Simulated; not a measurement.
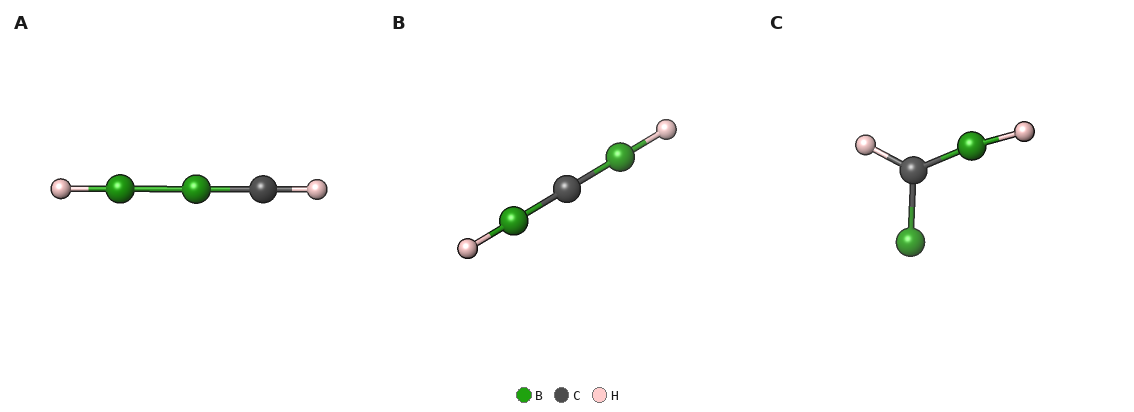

3 stationary structures of one formula. Geometries: PBE0-D4/def2-TZVP. Electronic energies: RHF-CCSD(T) (frozen core)/def2-TZVPP, without zero-point energy. No frequency run is at hand to confirm each as a minimum.

> Which structure is the most stable?

B is lowest (D∞h); A lies 41.8 kcal/mol above it (C∞v), C lies 46.3 kcal/mol above it (Cs).

Timing: 3 timed runs behind this (CCSD(T)/def2-TZVPP; inputs of 5 atoms) needed 3.7 to 14 s of wall time each, on 2 threads of Arm Neoverse V1. The hosts were shared, and the program was a development build.
